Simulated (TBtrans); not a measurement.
# Electron transmission: Mo chain with one bond drawn out by 0.3 Å

The transmission of a Mo chain with one bond drawn out by 0.3 Å, at zero bias (PBE in SIESTA and TBtrans, SZP basis). The grey steps count the channels that the perfect lead has open at each energy, the most that could pass. The atoms stand where they were built, without relaxation. Both spins are treated alike.

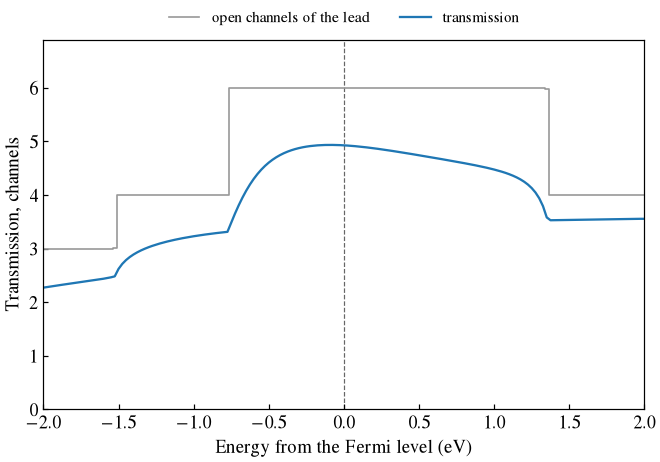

At the Fermi level the lead offers six channels for each spin, of which 4.93 get through. That makes a conductance of 4.93 G₀ (G₀ = 2e²/h). The leads are straight, evenly spaced chains, which a free chain of such atoms needn't be.

Unless a measurement is named, the values are calculated.

Cost of the run (TBtrans, transmission, PBE, Mo, 12 atoms, k-mesh 1×1×2, basis SZP, transverse mesh 1×1): 2.1 s of wall time on 2 MPI ranks of Arm Neoverse V2, shared host. The earlier runs whose files it reads are not counted.
